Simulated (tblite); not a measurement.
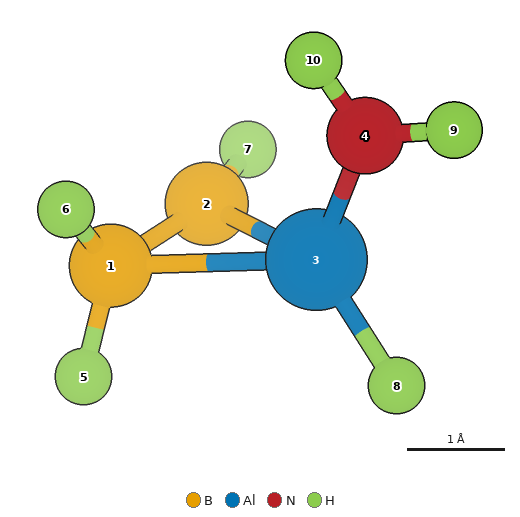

The structure (ball-and-stick view, seen at a tilt; atoms are numbered from 1 in the order of the input). Sticks mark near contacts. Bond lengths as drawn: Al–B 2.17 to 2.27 Å, Al–H 1.56 Å, Al–N 1.79 Å, B–B 1.54 Å, B–H 1.17 to 1.19 Å and H–N 1.01 Å.

# Run report: AlB₂NH₆, frequency calculation

The run: frequency calculation of AlB₂NH₆. Method and program: GFN2-xTB, R-SCC (tblite 0.8.0).

The geometry was optimised with GFN2-xTB.

Input (calc.py)
```python
import json
import numpy as np
from tblite.interface import Calculator
from tblite.interface import symbols_to_numbers
from ase.data import atomic_masses

symbols = list(map(str, np.loadtxt("geom.xyz", skiprows=2, usecols=0, dtype=str, ndmin=1)))
numbers = np.array(symbols_to_numbers(symbols))
positions = np.loadtxt("geom.xyz", skiprows=2, usecols=(1, 2, 3), ndmin=2) / 0.52917721

xtb = Calculator("GFN2-xTB", numbers, positions, charge=0, uhf=0)
xtb.set("verbosity", 0)
xtb.set("accuracy", 0.01)
wfn = xtb.singlepoint()
h = 0.005  # bohr
n = positions.size
H, D = np.zeros((n, n)), np.zeros((n, 3))
for a in range(n):
    g, d = [], []
    for sign in (1, -1):
        x = positions.ravel().copy()
        x[a] += sign * h
        xtb.update(x.reshape(-1, 3))
        y = xtb.singlepoint()
        g.append(y.get('gradient').ravel())
        d.append(y.get('dipole'))
    H[a], D[a] = (g[0] - g[1]) / (2 * h), (d[0] - d[1]) / (2 * h)
mass = np.repeat(atomic_masses[numbers], 3)
H = (H + H.T) / 2 / np.sqrt(np.outer(mass, mass))
# project out translations and rotations
com = positions - atomic_masses[numbers] @ positions / atomic_masses[numbers].sum()
T = [np.tile(v, len(numbers)) for v in np.eye(3)] + [np.cross(com, v).ravel() for v in np.eye(3)]
U, sv, _ = np.linalg.svd((np.array(T) * np.sqrt(mass)).T)
Q = U[:, (sv > 1e-3 * sv.max()).sum():]
w, V = np.linalg.eigh(Q.T @ H @ Q)
freq = np.sign(w) * np.sqrt(np.abs(w)) * 5140.487
inten = (((Q @ V).T / np.sqrt(mass)) @ D) ** 2
inten = inten.sum(axis=1) * 974.88
print(f"E = {wfn.get('energy'):.8f} Eh, max gradient {np.abs(wfn.get('gradient')).max():.2e} Eh/bohr")
print("mode   frequency/cm^-1   IR/(km/mol)")
for i, (v, s) in enumerate(zip(freq, inten), 1):
    print(f"{i:4d} {v:14.2f} {s:14.3f}")
zpe = freq[freq > 0].sum() / 2 / 219474.63
print(f"imaginary modes: {(freq < -10).sum()}, zero-point energy {zpe:.6f} Eh = {zpe * 2625.4996:.4f} kJ/mol")
out = {k: np.asarray(wfn.get(k)).tolist() for k in ("energy", "gradient", "charges", "dipole", "orbital-energies", "orbital-occupations")}
out.update(symbols=symbols, positions=(positions * 0.529177210903).tolist(), frequencies=freq.tolist(), intensities=inten.tolist(), zpe=zpe)
json.dump(out, open("results.json", "w"))
```

File geom.xyz
```
10

B     -0.384634     0.747234    -1.481693
B      0.269719    -0.647807    -1.541885
Al    -0.473292    -0.387658     0.477479
N      0.711948    -0.036103     1.767149
H     -1.516196     0.938767    -1.779514
H      0.160188     1.703303    -1.031596
H      0.869726    -1.570051    -1.925552
H     -1.829424    -0.888707     1.072050
H      0.698242    -0.467990     2.684313
H      1.493722     0.609013     1.759260
```

Hardware: 1 thread of Intel Xeon @ 2.50GHz (Skylake/Cascade Lake), 189 GiB of memory available, shared host.

Run as:
```bash
python calc.py
```

Output
```
E = -9.47307567 Eh, max gradient 2.40e-05 Eh/bohr
mode   frequency/cm^-1   IR/(km/mol)
   1          99.11          0.982
   2         102.15          0.314
   3         158.00          1.750
   4         223.07          2.707
   5         237.03          1.842
   6         325.66         23.860
   7         379.12         62.582
   8         406.29          8.078
   9         456.35         74.711
  10         480.51        164.907
  11         589.83        220.187
  12         639.24        137.613
  13         691.68         77.188
  14         749.59         19.856
  15         779.47        155.580
  16        1058.89          7.425
  17        1177.82          9.714
  18        1499.40         43.891
  19        1699.91        523.974
  20        2439.31         77.438
  21        2472.72         93.131
  22        2675.26         93.496
  23        3393.00          1.804
  24        3404.99          4.115
imaginary modes: 0, zero-point energy 0.059548 Eh = 156.3423 kJ/mol
```

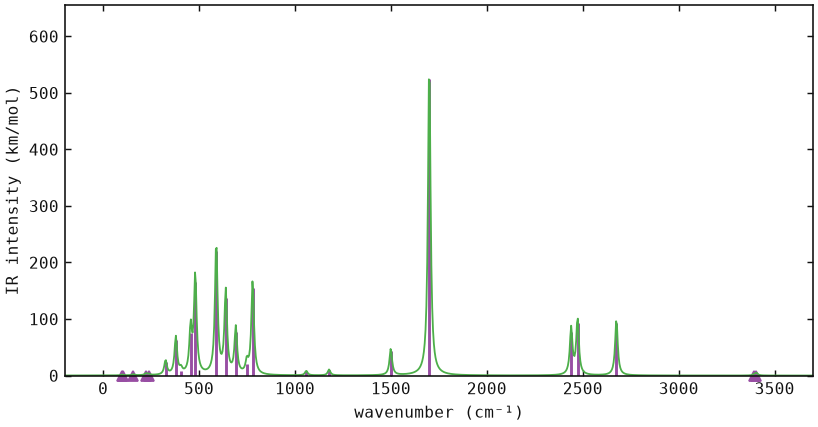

Harmonic infrared spectrum, unscaled: sticks (degenerate modes added up, dark ones marked on the axis) with a Lorentzian envelope of 16 cm⁻¹ full width, scaled to the tallest stick. 24 modes from 99 to 3405 cm⁻¹, none imaginary. The strongest line is at 1700 cm⁻¹ (524 km/mol).

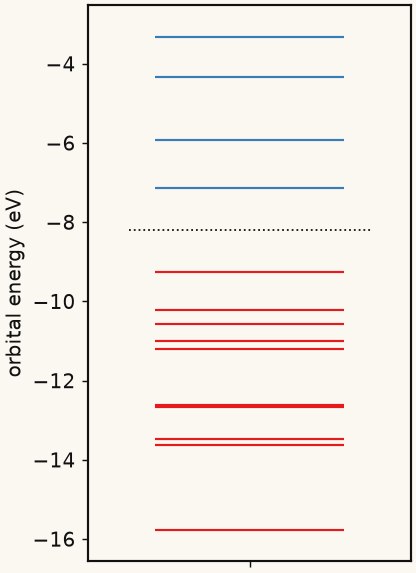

Orbital energies near the frontier; the dotted line parts filled from empty levels, and levels within 0.02 eV of each other stand side by side. Highest filled −9.26 eV, lowest empty −7.14 eV, 2.12 eV apart.

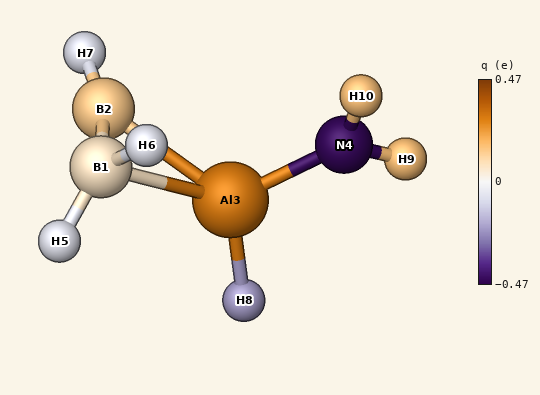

Mulliken charges, as the colour of each atom (ball-and-stick view, seen at a tilt; atoms are numbered from 1 in the order of the input). By element: B +0.07 to +0.14, Al +0.30, N −0.44 and H −0.21 to +0.16 e.

Key numbers

```csv
quantity,value
outcome,converged
total energy,−9.473076 hartree
basis functions,27
largest force,0.002 eV/Å
HOMO,−9.26 eV
LUMO,−7.14 eV
zero-point energy,0.059548 hartree
dipole moment,1.67 D
"wavenumbers, lowest and highest",99 and 3405 cm⁻¹
wall time,1.7 s
peak memory,0.068 GiB
```
